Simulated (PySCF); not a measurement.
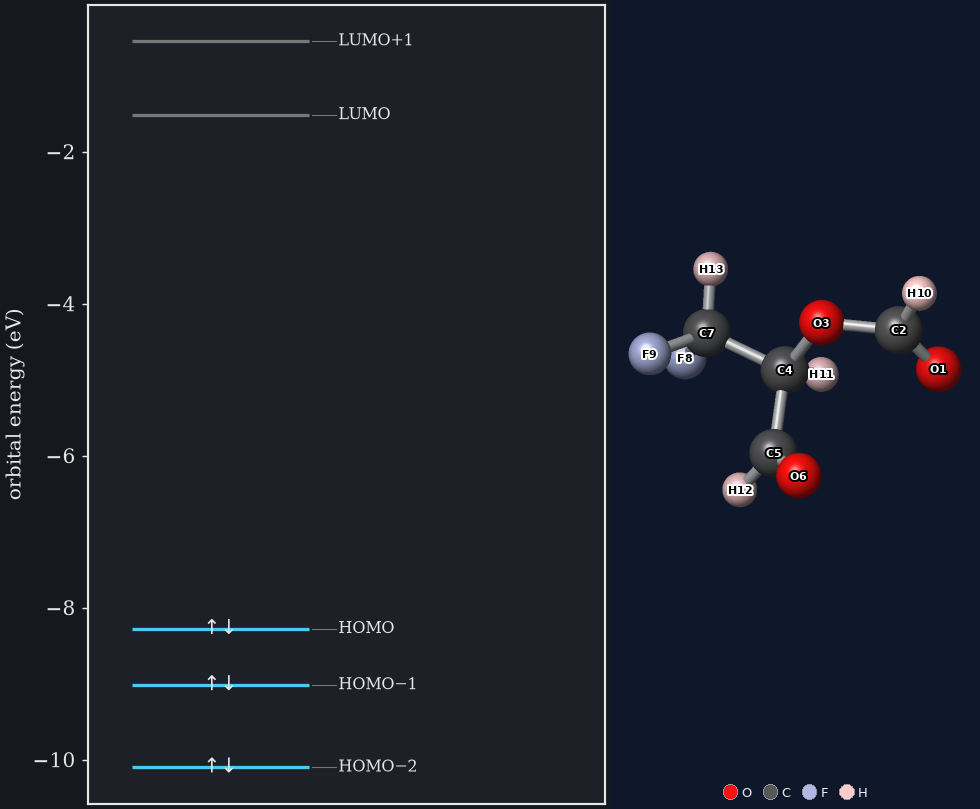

C₄H₄F₂O₃, SMILES O=CO[C@@H](C=O)C(F)F. Kohn-Sham orbital energies near the frontier, PBE0/def2-SVPD with PySCF 2.14.0, at a GFN2-xTB geometry (no frequency check), isolated molecule; empty levels in grey, levels within 0.03 eV side by side.

Q: Where do the frontier orbitals lie?

A: HOMO at −8.28 eV, LUMO at −1.52 eV, 6.76 eV apart.

Q: On which atoms do HOMO and LUMO mostly sit?

A: HOMO: O6 54 %, C5 15 %, C4 11 %. LUMO: C5 41 %, O6 36 %, C4 7 % (Löwdin shares).

Q: List the levels with the atoms that carry most of them (a dash for levels above zero or within 0.03 eV of another, where shares mean little).

A:
```csv
orbital,energy (eV),Löwdin shares
LUMO+1,−0.55,"C2 41 %, O1 31 %, O3 16 %"
LUMO,−1.52,"C5 41 %, O6 36 %, C4 7 %"
HOMO,−8.28,"O6 54 %, C5 15 %, C4 11 %"
HOMO−1,−9.02,"O1 68 %, C2 13 %, O3 9 %"
HOMO−2,−10.10,"O3 42 %, O1 33 %, C2 9 %"
```

Known limits of this run: the tight-binding geometry is rougher than a DFT one and adds to the error; one conformer of a flexible molecule; empty levels above zero depend strongly on the basis.

Run time: the TDDFT PBE0/def2-SVPD run behind this (13 atoms in its input) needed 39 s of wall time on one thread of Arm Neoverse V2, with a peak memory of 0.96 GiB. The host was shared, so the time is rough.
